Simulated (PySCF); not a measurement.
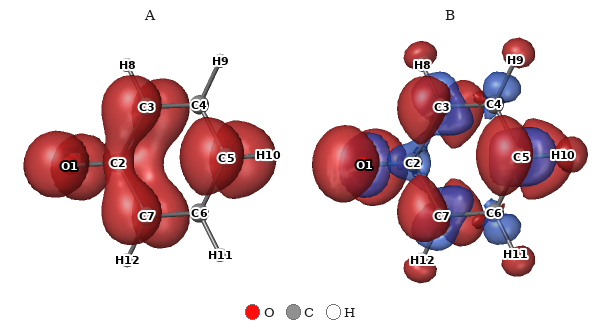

C6H5O, charge −1, SMILES `[O-]c1ccccc1`. The Fukui function f⁻ from two separate SCF calculations and the density of the HOMO, at ±0.02 e/Å³ (red positive, blue negative).

Level of theory: ωB97X/6-31+G* (PySCF), at a geometry from GFN2-xTB. No frequency check shows the geometry to be a minimum.

### Which panel is which, and how good is the frozen-orbital picture?

B is f⁻ (it has negative regions), A the HOMO density. The HOMO lies on O1 (28 %), C5 (19 %) and C3 and C7 (14 % each); f⁻ (Hirshfeld-condensed) is largest on O1 (0.24) and C5 (0.14); the vertical detachment energy is 2.13 eV (the stability of the neutral species's solution wasn't checked). Relaxation shifts 19 % of the electron between atoms. The orbital energy is −2.42 eV.

Timing: the PySCF run behind this (12 atoms in its input) took 72 s (wall time) on one thread of Arm Neoverse V2. The host was shared, so the time is rough.
